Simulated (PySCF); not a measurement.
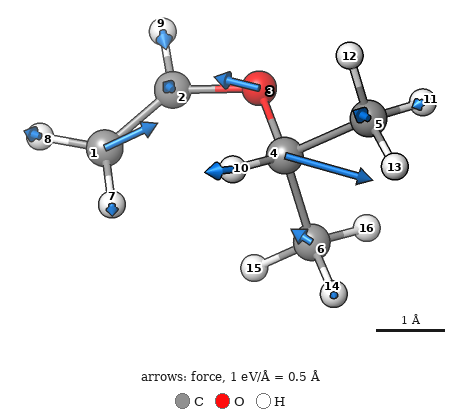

Starting geometry of C₅H₁₀O with the computed forces as blue arrows. A ball-and-stick model, seen at a tilt.

The start comes from GFN2-xTB. Its atoms were then displaced at random by about 0.01 Å.

All numbers below come from PBE0-D3(BJ)/def2-TZVP geometry optimisation, gas phase (PySCF). 

Q: What follows when this structure is relaxed?

A: It isn't relaxed: the largest force vector, on C4, is 2.74 eV/Å. The final displacements follow the starting forces only in part (cosine between the two patterns 0.44). The largest move after the best rigid fit is that of H7, 0.062 Å. Largest moves by element: H 0.062 Å, C 0.060 Å, O 0.027 Å. Some distances before and after: C4–C5 1.551 → 1.511 Å, O3–C4 1.394 → 1.428 Å, C4–H10 1.067 → 1.097 Å, C2–O3 1.365 → 1.343 Å. Among the angles between lasting bonds that change: C5–C4–C6 108.8° → 112.5°, O3–C4–H10 111.7° → 108.1°, C4–C5–H12 108.7° → 110.7°. Over 6 geometry steps the energy falls by 12.4 kJ/mol. The run took 3.2 min on 1 thread of Arm Neoverse V1, on a shared host.
